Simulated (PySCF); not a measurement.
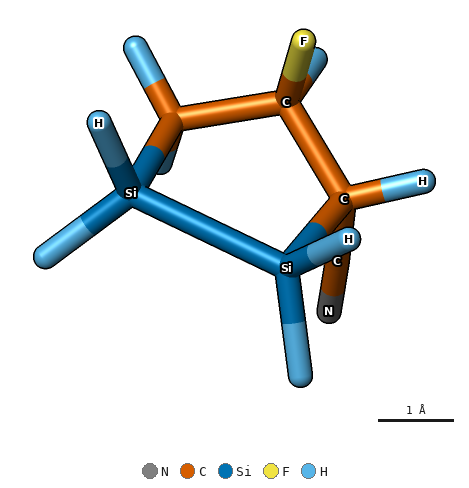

Figure 1. The structure (stick view, seen at a tilt). Bond lengths as drawn: C–C 1.42 to 1.53 Å, C–F 1.39 Å, C–H 1.09 to 1.10 Å, C–N 1.15 Å, C–Si 1.92 to 1.95 Å, H–Si 1.47 Å and Si–Si 2.32 Å.

**Run report: C$_{4}$H$_{8}$FNSi$_{2}$, excited-state calculation**

The run: excited-state calculation of C$_{4}$H$_{8}$FNSi$_{2}$. Method and program: TDA BLYP/def2-SVPD, vertical, gas phase, core orbitals frozen in the response (PySCF 2.14.0).

The geometry comes from this level: GFN2-xTB. It belongs to a series of runs on one base structure; here: BLYP/def2-SVPD; 12 states, TDA; grid level 1.

The input:
```
{"job": {"kind": "uv", "xc": "BLYP", "basis": "def2-SVPD", "nstates": 12, "ntriplets": 5, "tda": true, "grid": 1}, "charge": 0, "multiplicity": 1}
N      2.885151    -0.618077     0.910248
C      2.068719    -0.380544     0.142525
C      1.029496    -0.058017    -0.777249
Si     0.276555     1.691170    -0.358475
Si    -1.412590     0.776857     0.944243
C     -0.812937    -1.026811     0.663932
C     -0.099164    -1.088721    -0.677242
F     -1.016525    -0.796100    -1.679930
H      1.443775    -0.077677    -1.788632
H      1.351344     2.481285     0.247189
H     -0.050267     2.303735    -1.649816
H     -2.776793     0.923032     0.428684
H     -1.423313     1.062339     2.381903
H     -0.106778    -1.332984     1.436289
H     -1.629586    -1.748277     0.665517
H      0.265314    -2.102265    -0.900596
```

The first line tells a small driver script what to run in PySCF; the rest is the geometry in Å.

Launched with:
```bash
OMP_NUM_THREADS=1 python <driver script> task.json out
```

Output:
```
final grid: 63744 points
cycle   1  E = -890.1774749146  dE =  7.225e-01  |g| = 6.963e-01  |ddm| = 6.089e+00
cycle   2  E = -889.7808010668  dE =  3.967e-01  |g| = 1.496e+00  |ddm| = 2.989e+00
cycle   3  E = -890.2461291969  dE = -4.653e-01  |g| = 4.276e-01  |ddm| = 2.259e+00
cycle   4  E = -890.2863906231  dE = -4.026e-02  |g| = 9.767e-02  |ddm| = 4.813e-01
cycle   5  E = -890.2883878783  dE = -1.997e-03  |g| = 3.497e-02  |ddm| = 1.714e-01
cycle   6  E = -890.2886146556  dE = -2.268e-04  |g| = 1.152e-02  |ddm| = 6.047e-02
cycle   7  E = -890.2886488590  dE = -3.420e-05  |g| = 2.964e-03  |ddm| = 2.157e-02
cycle   8  E = -890.2886511979  dE = -2.339e-06  |g| = 8.097e-04  |ddm| = 6.350e-03
cycle   9  E = -890.2886513856  dE = -1.878e-07  |g| = 1.627e-04  |ddm| = 1.571e-03
cycle  10  E = -890.2886513920  dE = -6.332e-09  |g| = 5.553e-05  |ddm| = 3.927e-04
cycle  11  E = -890.2886513930  dE = -9.943e-10  |g| = 1.403e-05  |ddm| = 1.337e-04
converged SCF energy = -890.2886513930

Static polarisability (au): isotropic 105.788, principal 96.320 105.185 115.859

Singlet excitations
state   eV       nm        f      main configurations
  1   6.0813    203.9   0.00707   H->L+1 0.72, H->L 0.23
  2   6.2282    199.1   0.09919   H->L 0.68, H->L+1 0.23
  3   6.6379    186.8   0.01313   H-1->L 0.56, H->L+2 0.35
  4   6.6722    185.8   0.02833   H-2->L 0.55, H->L+2 0.20, H-1->L 0.14
  5   6.7037    184.9   0.01571   H-1->L+1 0.47, H->L+3 0.33
  6   6.7601    183.4   0.03821   H-2->L 0.24, H->L+3 0.22, H->L+2 0.21
  7   6.8132    182.0   0.03840   H-1->L+1 0.34, H->L+3 0.33, H-2->L+1 0.10
  8   6.8919    179.9   0.01217   H-2->L+1 0.63, H->L+4 0.13
  9   6.9577    178.2   0.00486   H-3->L 0.86
 10   6.9807    177.6   0.00875   H->L+4 0.67, H-3->L+1 0.14
 11   7.1409    173.6   0.02036   H-3->L+1 0.60, H-2->L+1 0.10
 12   7.1765    172.8   0.00937   H-1->L+2 0.64, H-2->L+2 0.26

Triplet excitations (Tamm-Dancoff, eV): 5.5415 5.7079 6.1141 6.1908 6.3115
```

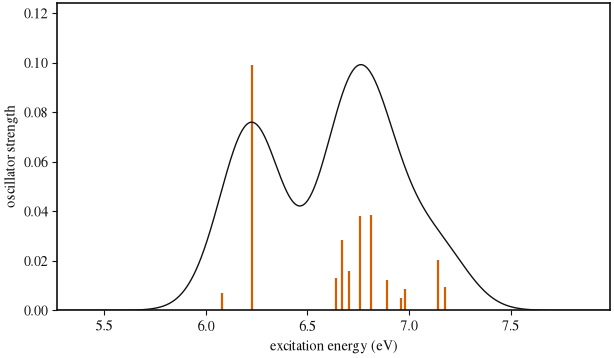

Figure 2. Computed excitations as sticks (degenerate states added up, dark ones marked on the axis), with a Gaussian envelope of 0.35 eV full width at half maximum, scaled to the tallest. Of the 12 states the lowest lies at 6.08 eV (f = 0.007); the strongest line is at 6.23 eV, or 199 nm (f = 0.099).

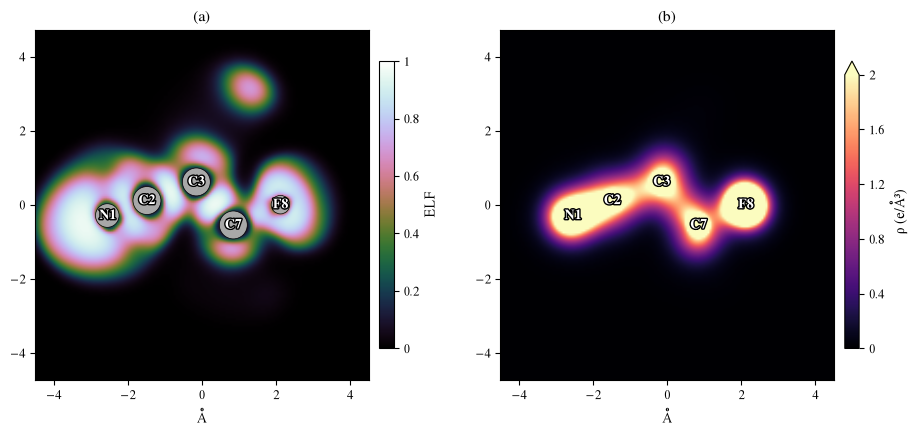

Figure 3. (a) ELF; (b) electron density on the plane of atoms C2, C3 and C7. Grey discs, where drawn, cover atomic cores. The section cuts through N, C and F sites. C–N (1.15 Å): ρ is about 3.6 e/Å³ halfway; the ELF peaks at about 0.85 between the atoms (a double or triple bond). C–F (1.39 Å): ρ at the midpoint is about 2 e/Å³, with its minimum of 1.5 e/Å³ about 0.5 Å from C; the ELF peaks at about 0.85 between the atoms (a polar covalent bond).

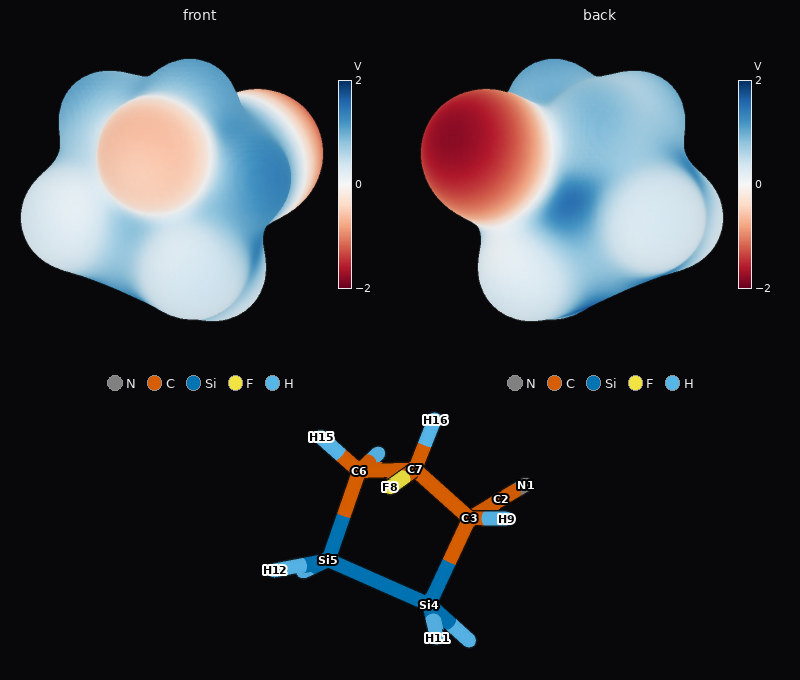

Figure 4. The electrostatic potential painted on the density surface at 0.002 e/bohr³, seen face on and from behind; red is negative and blue positive. The bare structure is drawn below in the same view.

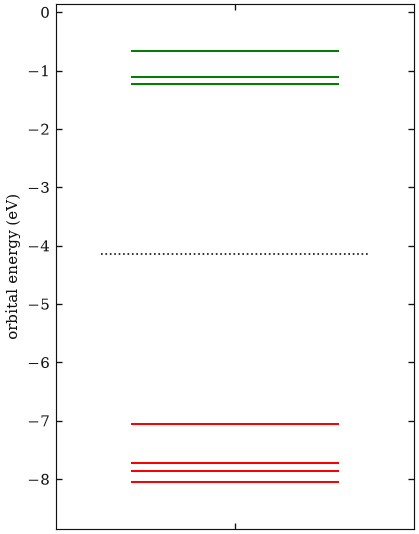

Figure 5. Orbital energies near the frontier; the dotted line parts filled from empty levels, and levels within 0.02 eV of each other stand side by side. Highest filled −7.06 eV, lowest empty −1.23 eV, 5.83 eV apart.

Results in brief:

```tsv
quantity	value
outcome	converged
total energy	−890.288651 hartree
HOMO	−7.06 eV
LUMO	−1.23 eV
dipole moment	2.53 D
mean polarisability	105.79 a.u.
lowest singlet excitation	6.08 eV
hardware	1 CPU thread, shared host
wall time	2.2 min
peak memory	0.72 GiB
```

Settings chosen away from the usual ones: BLYP/def2-SVPD; 12 states, TDA; grid level 1.

Hardware used: one thread of AMD EPYC. The machine was shared with other jobs.
